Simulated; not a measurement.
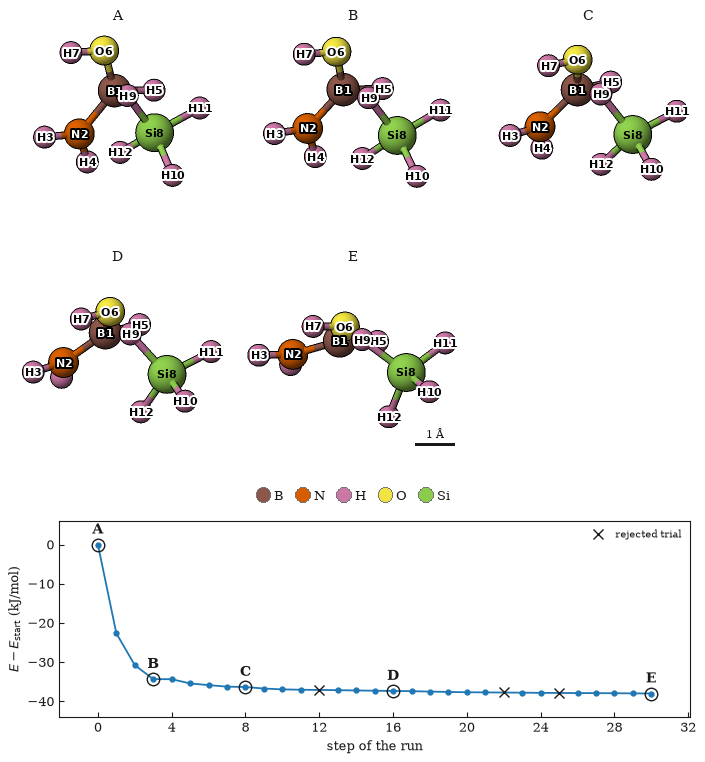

Frames of a relaxation of BSiNH$_{8}$O, marked on the history of the run. Style: ball-and-stick. Shown from a free direction.

The run was meant to prepare an end point of a later path (reaction) calculation, from a guessed geometry; whether the relaxed structure still is that end point isn't judged here.

Level of theory: RKS B3LYP/6-31G*.

Input file:
```yaml
crystal:
  periodic: [false, false, false]
  atoms:
    - { symbol: B, position_ang: [0.181365, -0.295424, 0.20975] }
    - { symbol: "N", position_ang: [0.097095, -0.778628, 1.604105] }
    - { symbol: H, position_ang: [-0.765743, -0.987325, 2.08868] }
    - { symbol: H, position_ang: [0.926099, -0.998936, 2.135779] }
    - { symbol: H, position_ang: [1.259473, -0.118686, -0.273529] }
    - { symbol: O, position_ang: [-0.911955, -0.047312, -0.571222] }
    - { symbol: H, position_ang: [-1.752673, -0.243904, -0.132769] }
    - { symbol: Si, position_ang: [-0.477989, 2.701523, 0.995202] }
    - { symbol: H, position_ang: [-1.870154, 2.722882, 0.46981] }
    - { symbol: H, position_ang: [-0.30806, 3.886519, 1.887162] }
    - { symbol: H, position_ang: [0.483524, 2.818775, -0.128242] }
    - { symbol: H, position_ang: [-0.241283, 1.466816, 1.755675] }
basis:
  gaussian: { orbitals: "6-31G*" }
hamiltonian:
  xc: b3lyp
relax:
  f_tol: 0.03
  max_steps: 50
```

Launched with:
```bash
dft run input.yaml --threads 1 --pin off --max-ram 2048MiB --backend cpu --events-out ev --progress --plain --runs-dir out
```

Q: What happens along the run?

A: The largest move after the best rigid fit is that of H4, 1.76 Å. By element the largest moves are H 1.76 Å, N 1.16 Å, O 0.93 Å, Si 0.88 Å, B 0.60 Å. Near-neighbour distances that change, for instance: B1–N2 1.478 → 1.410 Å, Si8–H12 1.469 → 1.485 Å, B1–O6 1.366 → 1.377 Å. Over 27 accepted moves (30 points after the start) the energy falls by 38.0 kJ/mol. Largest force component: 2.1 eV/Å at the start, 0.009 eV/Å at the end. The line search rejected the trial steps at points 12, 22, 25 of the run, counted from 0. The forces were under the threshold at step 10 (counted from 0), but the run went on from there. From step 0 to 3: H atoms move most (0.48 Å), energy −34.3 kJ/mol. From step 3 to 8: H4 moves most (0.46 Å), energy −2.01 kJ/mol. From step 8 to 16: H4 moves most (0.51 Å), energy −1.02 kJ/mol. From step 16 to 30: H3 moves most (0.57 Å), energy −0.65 kJ/mol.

Limits of the set-up: the start holds two separate molecules, 2.3 Å apart at their closest, whose relative position is a soft coordinate and is computed without a dispersion correction.

Run time: the B3LYP/6-31G* relaxation behind this (12 atoms in its input) took 1.9 min of wall time on one thread of Arm Neoverse V2, with a peak memory of 0.16 GiB. The host was shared, and the program was a development build.
